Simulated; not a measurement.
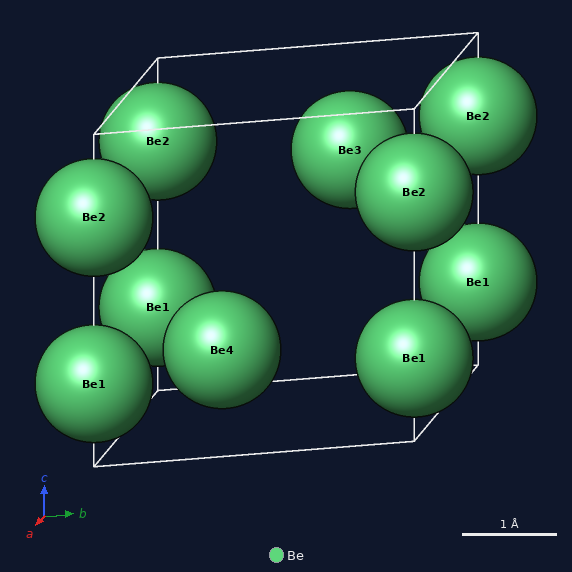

This is the input geometry for a relaxation of crystalline Be (built on the graphite_194 type) (coarse preliminary run). The picture is a spheres-only view of the cell of the calculation, seen slightly off an axis.

Case: graphite type (P6_3/mmc, No. 194).

The calculation used an electronic-structure code, DFT r2SCAN, scalar-relativistic, plane waves, PAW.

Input file:
```yaml
crystal:
  lattice:
    - [3.6276355292, 0.0, 0.0]
    - [-1.8138177646, 3.1416245239, 0.0]
    - [0.0, 0.0, 3.6549775338]
  atoms:
    - { symbol: Be, position: [0.0, 0.0, 0.25] }
    - { symbol: Be, position: [0.0, 0.0, 0.75] }
    - { symbol: Be, position: [0.3333333333, 0.6666666667, 0.75] }
    - { symbol: Be, position: [0.6666666667, 0.3333333333, 0.25] }
basis:
  ecutwfc: 500
kpoints:
  mp_grid: { grid: [6, 6, 6] }
hamiltonian:
  xc: r2scan
scf:
  occupations: { method: gaussian, width: 0.1 }
  lower_state_search: "off"
output:
  forces: true
  stress: true
  eigenvalues: true
relax:
  adjacent_minimum: "off"
  f_tol: 0.04
  max_steps: 70
  cell: { stress_tol: 0.4 }
```

> What does the optimiser find from here?

The atoms keep their places relative to the cell (all moves are under 0.005 Å). The volume changes by +0.1 %, with a = b 3.628 → 3.620 Å (−0.2 %), c 3.655 → 3.674 Å (+0.5 %). Among the contacts that change: Be1–Be2 1.827 → 1.837 Å, Be1–Be4 2.094 → 2.090 Å. The space group stays P6_3/mmc (No. 194). Over 1 accepted move (2 points after the start) the energy falls by 0.5 meV per atom. All forces vanish by symmetry, so only the cell relaxes. Pressure: 0.34 GPa at the start and 0.23 GPa at the end. The SCF was repeated once at an unchanged geometry on a basis and grid sized afresh for the cell, which shifted the energy by less than 0.05 meV per atom at most. The run took about 9 core-seconds on a shared host.

Step by step:

```tsv
step	E − E(0), meV/atom	pressure, GPa	volume, Å³/atom	note
0	0.00	0.34	10.414	
1	-0.54	0.23	10.422	
2	-0.54	0.23	10.422	same geometry, new basis
```

The structure at the end:

```
CELL_PARAMETERS angstrom
3.61952 0.00000 0.00000
-1.80976 3.13460 0.00000
0.00000 0.00000 3.67436
ATOMIC_POSITIONS crystal
Be 0.00000 0.00000 0.25000
Be 0.00000 0.00000 0.75000
Be 0.33333 0.66667 0.75000
Be 0.66667 0.33333 0.25000
```
